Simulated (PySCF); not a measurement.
## Run report: C$_{4}$H$_{9}$FSi, excited-state calculation

The run: excited-state calculation of C$_{4}$H$_{9}$FSi. Method and program: TDDFT PBE0/def2-SVPD, vertical, gas phase, core orbitals frozen in the response (PySCF 2.14.0).

The geometry comes from this level: GFN2-xTB.

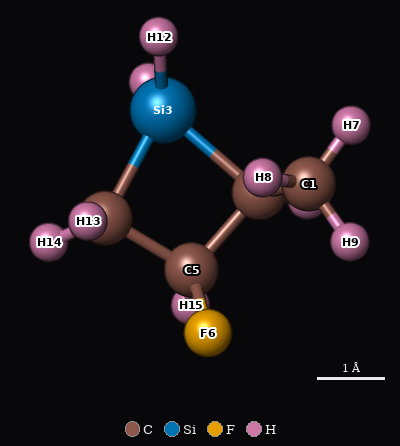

*The input geometry (ball-and-stick view, seen at a tilt; atoms are numbered from 1 in the order of the input).*

Bond lengths as drawn: C–C 1.52 to 1.54 Å, C–F 1.38 Å, C–H 1.09 Å, C–Si 1.91 to 1.92 Å and H–Si 1.46 Å.

## Input
```
{"job": {"kind": "uv", "xc": "PBE0", "basis": "def2-SVPD", "nstates": 6, "ntriplets": 2}, "charge": 0, "multiplicity": 1}
C     -1.698202     0.200397    -0.499374
C     -0.597904     0.194769     0.554218
Si     0.925573     1.286617     0.128542
C      1.509145    -0.488865    -0.271348
C      0.296858    -1.060019     0.472615
F     -0.287627    -2.123966    -0.180430
H     -2.246086     1.139743    -0.467008
H     -1.279151     0.077777    -1.495662
H     -2.397434    -0.616744    -0.328008
H     -1.053830     0.306169     1.539249
H      1.576937     1.898272     1.285844
H      0.775877     2.213446    -0.988864
H      1.441537    -0.734708    -1.329521
H      2.467379    -0.850945     0.091060
H      0.562515    -1.433953     1.466776
```

The first line tells a small driver script what to run in PySCF; the rest is the geometry in Å.

Launch command:
```bash
OMP_NUM_THREADS=1 python <driver script> task.json out
```

## Log
```
coarse grid: 12640 points
cycle   1  E = -546.3456074582  dE =  5.086e-01  |g| = 5.247e-01  |ddm| = 5.045e+00
cycle   2  E = -546.3075187446  dE =  3.809e-02  |g| = 6.921e-01  |ddm| = 1.333e+00
cycle   3  E = -546.4070040889  dE = -9.949e-02  |g| = 5.206e-02  |ddm| = 7.252e-01
cycle   4  E = -546.4073414726  dE = -3.374e-04  |g| = 2.801e-02  |ddm| = 8.728e-02
cycle   5  E = -546.4075008734  dE = -1.594e-04  |g| = 6.102e-03  |ddm| = 3.869e-02
cycle   6  E = -546.4075086788  dE = -7.805e-06  |g| = 1.845e-03  |ddm| = 1.152e-02
final grid: 116712 points
cycle   7  E = -546.4815504006  dE = -3.269e-05  |g| = 9.589e-03  |ddm| = 1.115e-01
cycle   8  E = -546.4815277645  dE =  2.264e-05  |g| = 1.380e-02  |ddm| = 2.829e-02
cycle   9  E = -546.4815734142  dE = -4.565e-05  |g| = 9.287e-04  |ddm| = 1.661e-02
cycle  10  E = -546.4815735645  dE = -1.503e-07  |g| = 2.821e-04  |ddm| = 1.410e-03
cycle  11  E = -546.4815735796  dE = -1.516e-08  |g| = 5.271e-05  |ddm| = 4.447e-04
cycle  12  E = -546.4815735802  dE = -5.975e-10  |g| = 2.341e-05  |ddm| = 1.440e-04
```

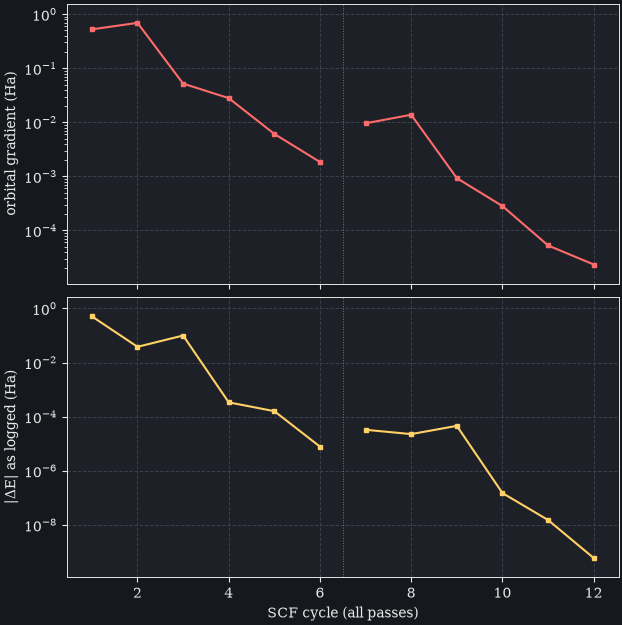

*Convergence of the self-consistent field: orbital gradient and size of the energy change against the SCF cycle. The dotted line marks the change from a coarse to the final integration grid.*

The first 6 cycles use a coarse grid, the final grid takes over at cycle 7, and the field converges after 12 cycles in all.

```
converged SCF energy = -546.4815735802

Static polarisability (au): isotropic 72.979, principal 64.785 73.587 80.566

Singlet excitations
state   eV       nm        f      main configurations
  1   6.8498    181.0   0.04961   H->L 0.88
  2   7.2127    171.9   0.00063   H->L+1 0.71, H-1->L 0.22
  3   7.2628    170.7   0.06039   H-1->L 0.64, H->L+1 0.22
  4   7.4576    166.3   0.00935   H->L+2 0.87
  5   7.7298    160.4   0.00610   H-1->L+1 0.92
  6   7.8054    158.8   0.05140   H->L+3 0.84

Triplet excitations (Tamm-Dancoff, eV): 6.0509 6.7230
```

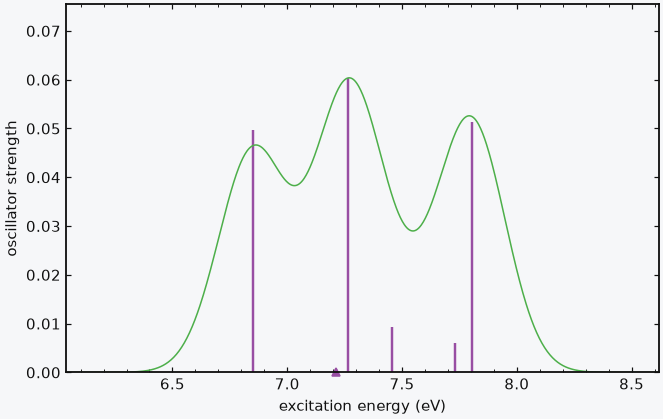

*Computed excitations as sticks (degenerate states added up, dark ones marked on the axis), with a Gaussian envelope of 0.35 eV full width at half maximum, scaled to the tallest.*

Of the 6 states the lowest lies at 6.85 eV (f = 0.050); the strongest line is at 7.26 eV, or 171 nm (f = 0.060).

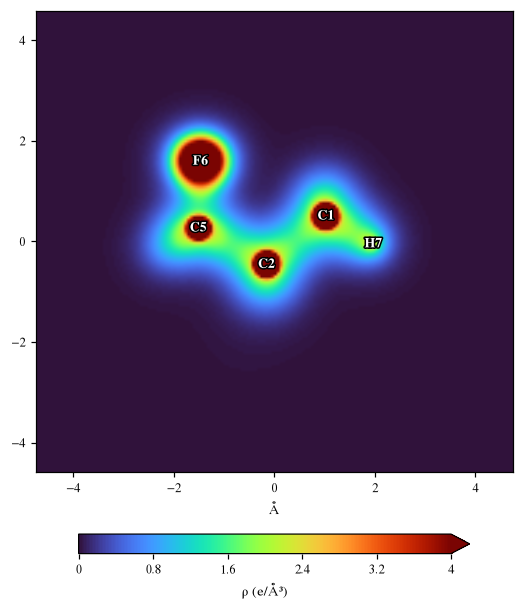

*Total electron density on the plane of atoms C2, C1 and H7.*

Atoms in the plane: C, F and H. C–F (1.38 Å): ρ is about 2.1 e/Å³ halfway, with its minimum of 1.6 e/Å³ about 0.5 Å from C.

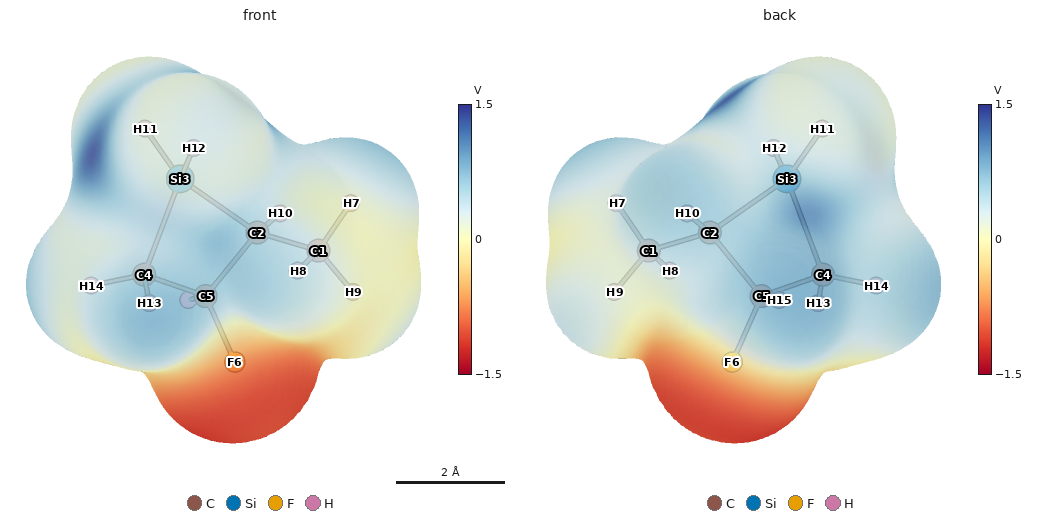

*The electrostatic potential painted on the density surface at 0.002 e/bohr³, seen at a tilt and from behind; the colour scale runs from red (negative) to blue (positive).*

A positive charge is drawn to the negative regions and a negative charge to the positive ones. Its dipole moment is 1.66 D.

## Results in brief

- outcome: converged
- total energy: −546.481574 hartree
- HOMO: −7.85 eV
- LUMO: 0.14 eV
- dipole moment: 1.66 D
- mean polarisability: 72.98 a.u.
- lowest singlet excitation: 6.85 eV
- hardware: 1 CPU thread, shared host
- wall time: 30 s
- peak memory: 0.82 GiB

Hardware used: one thread of Arm Neoverse V1. The machine was shared with other jobs.
